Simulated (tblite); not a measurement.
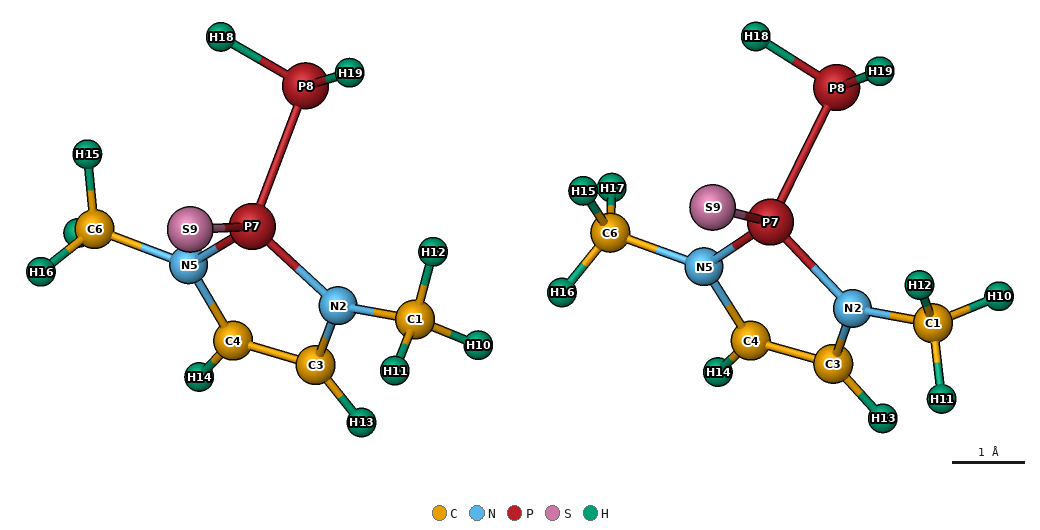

Two geometries of C$_{4}$H$_{10}$N$_{2}$P$_{2}$S, drawn at one scale. One is the start of a relaxation, the other its converged end. The picture is a ball-and-stick view, seen at a tilt.

The calculation used tblite, GFN2-xTB geometry optimisation, gas phase. 

Which geometry has the lower energy?

The right one is the relaxed one. Over 119 geometry steps the energy falls by 29.2 kJ/mol. The largest moves after the best rigid fit, 0.84 Å, are those of H12 and H15. Largest moves by element: H 0.84 Å, P 0.37 Å, S 0.33 Å, N 0.16 Å, C 0.09 Å. Near-neighbour distances that change, for instance: P7–P8 2.141 → 2.249 Å, N2–P7 1.657 → 1.684 Å, P8–H18 1.415 → 1.390 Å, C4–N5 1.375 → 1.398 Å. Among the angles between lasting bonds that change: P7–P8–H19 96.7° → 90.1°, P7–P8–H18 96.4° → 90.1°, P8–P7–S9 109.5° → 113.9°. Groups turn about N5–C6 by about 45°, C1–N2 by about 45°.
